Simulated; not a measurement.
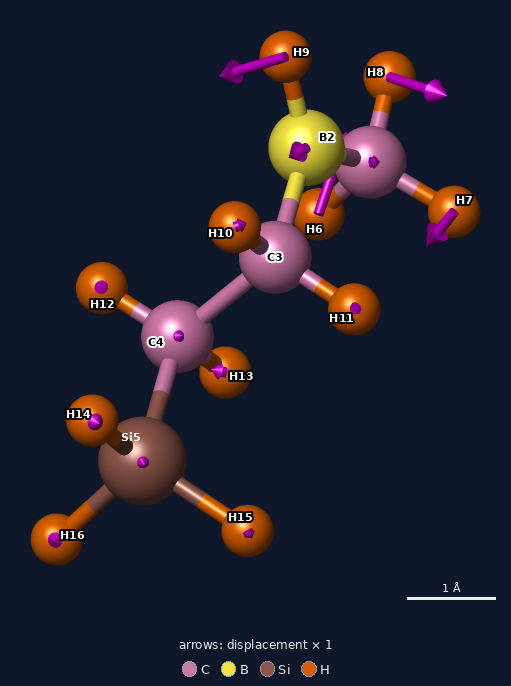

This is a relaxation of C3H11BSi (coarse preliminary run). The starting structure is drawn; purple arrows show the displacements, at their true length. The two geometries are superimposed by the best rigid fit.

A ball-and-stick model, seen from a free direction.

The start comes from a force field.

Computed with RKS PBE-D4/def2-SVP.

Input file:
```yaml
crystal:
  periodic: [false, false, false]
  atoms:
    - {symbol: C, position_ang: [-1.531400, 0.167500, -1.967000]}
    - {symbol: B, position_ang: [-0.582500, -0.872700, -1.386500]}
    - {symbol: C, position_ang: [-0.132300, -0.797500, 0.121300]}
    - {symbol: C, position_ang: [0.816100, 0.461100, 0.395700]}
    - {symbol: Si, position_ang: [1.335800, 0.477500, 2.158700]}
    - {symbol: H, position_ang: [-1.104100, 1.230100, -1.963200]}
    - {symbol: H, position_ang: [-2.480800, 0.235300, -1.366700]}
    - {symbol: H, position_ang: [-1.795300, -0.034500, -3.032600]}
    - {symbol: H, position_ang: [-0.234100, -1.760900, -2.018700]}
    - {symbol: H, position_ang: [0.503800, -1.706900, 0.375400]}
    - {symbol: H, position_ang: [-1.007200, -0.799900, 0.811200]}
    - {symbol: H, position_ang: [1.652000, 0.471200, -0.248300]}
    - {symbol: H, position_ang: [0.091900, 1.393800, 0.204100]}
    - {symbol: H, position_ang: [2.130400, -0.693200, 2.459500]}
    - {symbol: H, position_ang: [0.171800, 0.476200, 3.082900]}
    - {symbol: H, position_ang: [2.143000, 1.730400, 2.418200]}
basis:
  gaussian: {orbitals: def2-SVP}
hamiltonian: {xc: pbe, dispersion: d4}
relax: {f_tol: 0.03, max_steps: 200}
```

Command:
```bash
dft run in.yaml --threads 4 --pin off --events-out ev --progress --plain --max-ram 10444MiB
```

> Which element moves most?

Hydrogen: up to 1.03 Å, against 0.31 Å for boron.

> What did the optimiser do to the structure, and how much energy did it gain?

Over 30 accepted moves (38 points after the start) the energy falls by 54.8 kJ/mol. Largest force component: 4.5 eV/Å at the start, 0.013 eV/Å at the end. The line search rejected the trial steps at points 10, 11, 13, 19, 20, 24, 27, 30 of the run, counted from 0. The forces were under the threshold at step 14 (counted from 0), but the run went on from there. The largest moves after the best rigid fit, 1.03 Å, are those of H6 and H8. Largest moves by element: H 1.03 Å, B 0.31 Å, C 0.12 Å, Si 0.10 Å. Near-neighbour distances that change, for instance: C4–H13 1.196 → 1.113 Å, B2–H9 1.145 → 1.225 Å, C4–Si5 1.838 → 1.900 Å, Si5–H14 1.447 → 1.506 Å. Among the angles between lasting bonds that change: B2–C3–C4 111.8° → 101.2°, B2–C1–H8 112.8° → 104.5°, C3–C4–H13 103.1° → 111.1°. Among other motions, groups turn about C1–B2 by about 75°, B2–C3 by about 30°.

Cost: the run behind this (16 atoms in its input) needed 30 s of wall time on 4 threads of Intel Xeon 6975P-C. The host was shared with other jobs. The program was a development build.
